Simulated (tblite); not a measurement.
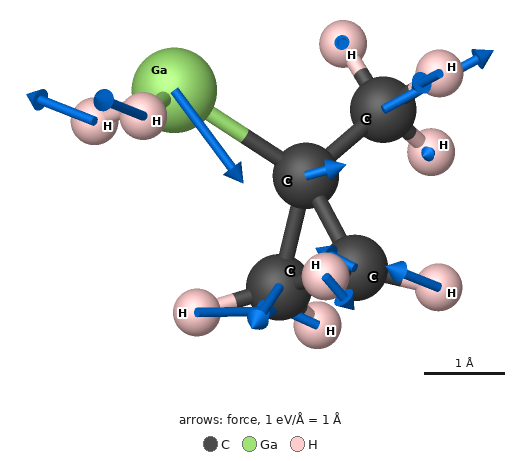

Starting geometry of C₄H₉Ga with the computed forces as blue arrows. The picture is a ball-and-stick view, seen at a tilt.

Method: GFN2-xTB geometry optimisation, gas phase (tblite 0.8.0). 

Q: What follows when this structure is relaxed?

A: It isn't relaxed: the largest force vector, on a C atom, is 1.63 eV/Å. The final displacements have little in common with the starting forces (cosine between the two patterns 0.01). The largest move after the best rigid fit is that of an H atom, 1.98 Å. By element the largest moves are H 1.98 Å, Ga 0.29 Å, C 0.22 Å. Some distances before and after: Ga–H 1.498 → 1.587 Å, C–H 1.128 → 1.087 Å, C–C 1.523 → 1.491 Å, C–C 1.489 → 1.517 Å. Among the angles between lasting bonds that change: C–Ga–H 103.4° → 126.0°, Ga–C–C 127.9° → 113.9°, C–C–Ga 111.2° → 119.3°. Among other motions, torsion angles change about C–C by about 30°. Over 94 geometry steps the energy falls by 21.7 kcal/mol. The run took 0.76 s on 1 thread of Arm Neoverse N1, on a shared host.
